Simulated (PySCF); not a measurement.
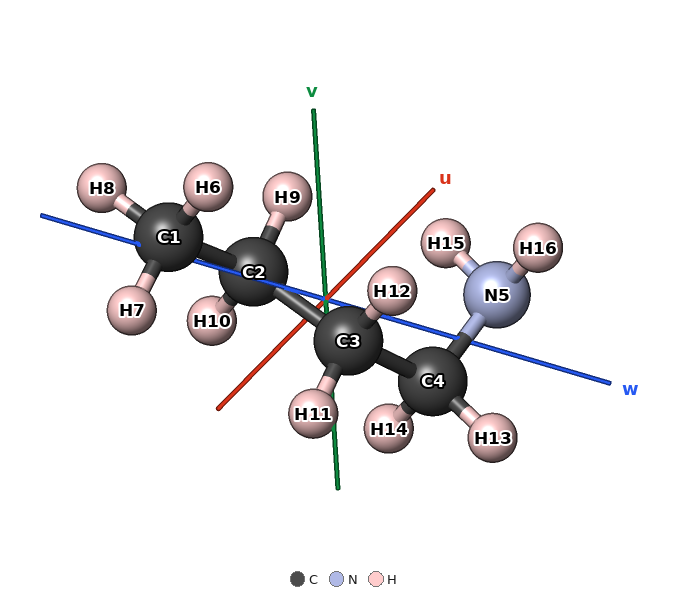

The lines u, v and w are the principal axes of the static dipole polarisability. The geometry was computed by an optimisation with GFN2-xTB. No frequency run is at hand to confirm it as a minimum. Method: CAM-B3LYP/def2-SVPD (PySCF 2.14.0).

Question. Along which axis is the molecule most polarisable, and along which least?

Answer. Most along w (close to the long direction C1···N5), least along u.

Question. Give the three principal values.

Answer. u 54.5, v 57.0, w 67.7 bohr³; mean 59.8, anisotropy 12.2 bohr³.

Time and hardware: the TDDFT CAM-B3LYP/def2-SVPD run behind this (16 atoms in its input) took 23 s (wall time) on one thread (processor not recorded).
